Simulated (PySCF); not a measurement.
System: C$_{7}$H$_{5}$FN (SMILES [H]/N=C\c1c[c]c(F)cc1) (doublet).

Input file:

```
{"job": {"kind": "epr", "basis": "pcH-1"}, "charge": 0, "multiplicity": 2}
N      2.991564    -0.213642    -0.276462
C      1.972111     0.502410    -0.120480
C      0.557494     0.119833    -0.037290
C      0.163556    -1.226141    -0.138352
C     -1.155607    -1.526256    -0.057181
C     -2.131556    -0.584266     0.120613
F     -3.431149    -0.904996     0.197668
C     -1.762651     0.755762     0.224914
C     -0.426575     1.091229     0.144024
H      2.830456    -1.216132    -0.359354
H      2.154761     1.571460    -0.031934
H      0.906203    -1.998932    -0.278658
H     -2.531923     1.499936     0.366087
H     -0.137364     2.129261     0.224239
```

Launched as:

```sh
OMP_NUM_THREADS=1 python probes_run.py task.json out
```

Geometry: GFN2-xTB.

Computed with PySCF, UKS B3LYP, pcH-1 on C F H N, non-relativistic, mean-field spin-orbit, GIAO.

Question: What will maps of the electron density, electron localisation function and spin density show?

Answer: C–N (1.26 Å): the density is about 2.9 e/Å³ at the midpoint; the ELF peaks at about 0.90 between the atoms: a short, multiple covalent bond.
C–F (1.34 Å): the density is about 2.3 e/Å³ at the midpoint; the ELF peaks at about 0.85 between the atoms: a polar covalent bond.
C–C (1.36 Å): ρ at the midpoint is about 2.2 e/Å³; the ELF peaks at about 0.95 between the atoms: a covalent bond.
N–H (1.02 Å): ρ is about 2.8 e/Å³ halfway; the ELF climbs to about 1 towards the hydrogen, as it does in any bond to H: a covalent bond by its length.
The unpaired spin (1 electron) lies mostly on C5 (about 0.8), in electrons by Hirshfeld's partition.

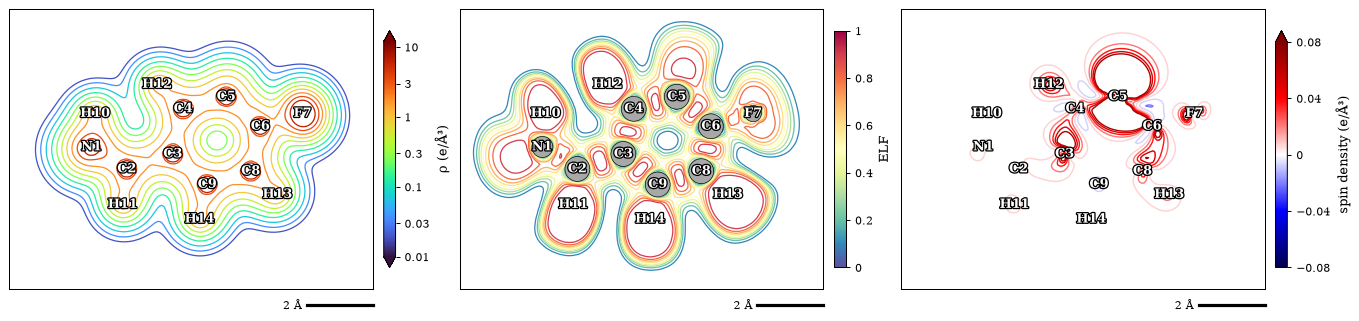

Computed electron density, electron localisation function and spin density on the molecular plane, in this order. Grey discs cover the atomic cores in the ELF map. 

Cost: the PySCF run behind this (14 atoms in its input) took 66 s (wall time) on one thread of Arm Neoverse V2, with a peak memory of 1 GiB. The host was shared with other jobs, which can slow a run.
